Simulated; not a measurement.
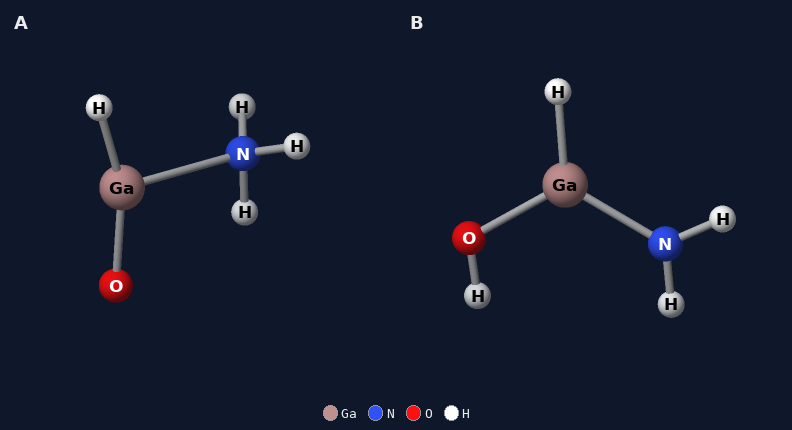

2 stationary structures of one formula. Geometries: PBE0-D4/def2-TZVP. Electronic energies: PBE0-D4/def2-TZVP, without zero-point energy. Each is one conformer, not always the lowest.

Which structure is the most stable?

Answer. B is lowest (Cs, a minimum); A lies 152.8 kJ/mol above it (Cs).

Wall-clock times with 7 atoms in the input: PBE0-D4/def2-TZVP, 23 s; PBE0-D4/def2-TZVP vibrational analysis, 76 s. They ran on 2 threads (processor not recorded). This isn't a like-for-like benchmark. The program was a development build.
